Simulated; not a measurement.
# Na2YC4: what a guessed cell relaxes into

Where does this trial cell of Na2YC4 go when cell and atoms are let free?

Computed with an electronic-structure code (DFT PBE, scalar-relativistic, plane waves, PAW, unless a step's input says otherwise).

## Step 1: The system as given

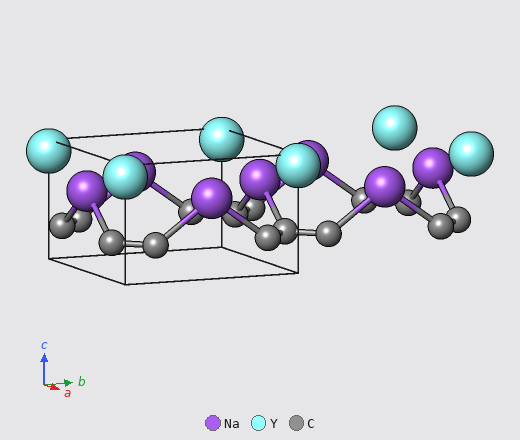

The starting structure, seen slightly off an axis (sodium purple, yttrium teal, carbon grey). 1×2×1 cells are drawn. Atoms on the faces are drawn again on the opposite ones.

Structure file:

```
Na Y C
1.0
     5.94171    0.00000    0.00000
     0.00000    5.94171    0.00000
     0.00000    0.00000    3.78697
Na Y C
2 1 4
Direct
  0.50000 0.00000 0.67692
  0.00000 0.50000 0.67692
  0.00000 0.00000 0.90386
  0.17530 0.00000 0.31378
  0.82470 0.00000 0.31378
  0.00000 0.17530 0.31378
  0.00000 0.82470 0.31378
```

Recipe of the guess: random cell by space group and Wyckoff sites (P4mm, No. 99). Its size is a rough estimate.

## Step 2: Probe: one point on a coarse mesh

Input file input.yaml:

```yaml
crystal:
  lattice:
    - [5.94171001, 0.0, 0.0]
    - [0.0, 5.94171001, 0.0]
    - [0.0, 0.0, 3.78696572]
  atoms:
    - { symbol: Na, position: [0.5, 0.0, 0.6769184] }
    - { symbol: Na, position: [0.0, 0.5, 0.6769184] }
    - { symbol: "Y", position: [0.0, 0.0, 0.90385956] }
    - { symbol: C, position: [0.17529831, 0.0, 0.31378349] }
    - { symbol: C, position: [0.82470169, 0.0, 0.31378349] }
    - { symbol: C, position: [0.0, 0.17529831, 0.31378349] }
    - { symbol: C, position: [0.0, 0.82470169, 0.31378349] }
basis:
  ecutwfc: 420
kpoints:
  mp_grid: { grid: [4, 4, 4] }
hamiltonian:
  xc: pbe
scf:
  occupations: { method: gaussian, width: 0.1 }
  lower_state_search: "off"
output:
  forces: true
  stress: true
  eigenvalues: true
```

Launch:

```
$ dft run input.yaml --threads 1 --pin off --max-ram 2560MiB --backend cpu --events-out ev --progress --plain --runs-dir out
```

The log of the run (excerpt; [...] marks lines left out):

```text
[...]
SCF converged after 8 iterations
Free energy (F): -7811.536227 eV
[...]
E sigma→0 (E₀):  -7811.523614 eV
Entropy (-TS):   -0.025226 eV (-3.604 meV/atom)
Fermi energy:    4.523561 eV
[...]
--- Forces (eV/Å), atoms counted from 1 ---
  atom   1  Na     0.00000000    -0.00000000     0.26765238
  atom   2  Na     0.00000000    -0.00000000     0.26765238
  atom   3  Y     -0.00000000     0.00000000   -26.89296414
  atom   4  C      5.30002895     0.00000000     6.58940952
  atom   5  C     -5.30002895     0.00000000     6.58940952
  atom   6  C      0.00000000     5.30002895     6.58940952
  atom   7  C      0.00000000    -5.30002895     6.58940952
[...]
--- Stress (GPa, compression-positive) ---
       19.417679       0.000000       0.000000
        0.000000      19.417679       0.000000
        0.000000       0.000000      66.601663
  P = ⅓ Tr σ = 35.1457 GPa (351.457 kbar)
--- Band table (eV; the first three rows and the last of 18) ---
[...]
```

Run time: 6.5 s. Hardware: 1 thread of AMD EPYC 7B13 (Zen 3), shared host; peak memory 0.41 GiB.

The probe gives pressure 35.1 GPa, largest force 26.89 eV/Å, gap on this mesh none (metal). A guess like this is first relaxed loosely on the coarse mesh.

## Step 3: Spin check on a coarse mesh

Input file input.yaml:

```yaml
crystal:
  lattice:
    - [5.94171001, 0.0, 0.0]
    - [0.0, 5.94171001, 0.0]
    - [0.0, 0.0, 3.78696572]
  atoms:
    - { symbol: Na, position: [0.5, 0.0, 0.6769184] }
    - { symbol: Na, position: [0.0, 0.5, 0.6769184] }
    - { symbol: "Y", position: [0.0, 0.0, 0.90385956] }
    - { symbol: C, position: [0.17529831, 0.0, 0.31378349], spin: 1.0 }
    - { symbol: C, position: [0.82470169, 0.0, 0.31378349], spin: 1.0 }
    - { symbol: C, position: [0.0, 0.17529831, 0.31378349], spin: 1.0 }
    - { symbol: C, position: [0.0, 0.82470169, 0.31378349], spin: 1.0 }
basis:
  ecutwfc: 420
kpoints:
  mp_grid: { grid: [4, 4, 4] }
hamiltonian:
  xc: pbe
scf:
  occupations: { method: gaussian, width: 0.1 }
  lower_state_search: "off"
output:
  forces: true
  stress: true
  eigenvalues: true
  populations: true
magnetization:
  spin_polarized: true
```

Launch:

```
$ dft run input.yaml --threads 1 --pin off --max-ram 2560MiB --backend cpu --events-out ev --progress --plain --runs-dir out
```

The log of the run (excerpt; [...] marks lines left out):

```text
[...]
SCF converged after 22 iterations
Magnetization: 0.0001 μB (22.5000 up, 22.5000 down)
Absolute magnetization: 0.0001 μB (∫|ρ↑−ρ↓|, with the PAW one-centre terms)
Spin contamination: 0.0000 ħ² per cell (⟨S²⟩ above its minimum at these occupations)
[...]
Free energy (F): -7811.536227 eV
[...]
E sigma→0 (E₀):  -7811.523613 eV
Entropy (-TS):   -0.025227 eV (-3.604 meV/atom)
Fermi energy:    4.523462 eV
[...]
        0.000000       0.000000      66.601043
  P = ⅓ Tr σ = 35.1453 GPa (351.453 kbar)
--- Band table (eV; the first three rows and the last of 36) ---
[...]
--- Löwdin populations: 7 sites ---
  site symbol       q [e]    m [muB]
     0     Na      8.3626     0.0000
     1     Na      8.3626     0.0000
     2      Y     10.5558     0.0000
     3      C      4.3622     0.0000
     4      C      4.3622     0.0000
     5      C      4.3622     0.0000
     6      C      4.3622     0.0000
  spilling = 0.006006 (of n_electrons = 45.000000)
```

Run time: 26 s. Hardware: 1 thread of AMD EPYC 7B13 (Zen 3), shared host; peak memory 0.47 GiB.

Site by site:

| atom | Löwdin electrons |
| --- | --- |
| Na1 | 8.36 |
| Na2 | 8.36 |
| Y3 | 10.56 |
| C4 | 4.36 |
| C5 | 4.36 |
| C6 | 4.36 |
| C7 | 4.36 |

The Löwdin counts miss 0.27 of the 45 electrons, which the atomic orbitals do not span, so they are no charges.

The same cell is solved with trial moments on C. The largest site moment that stays is 0.00 μB and the cell's total 0.00 μB. The workflow keeps spin only above 0.25 μB on a site, so the next run goes without spin.

(Continued in part 2 of 3.)
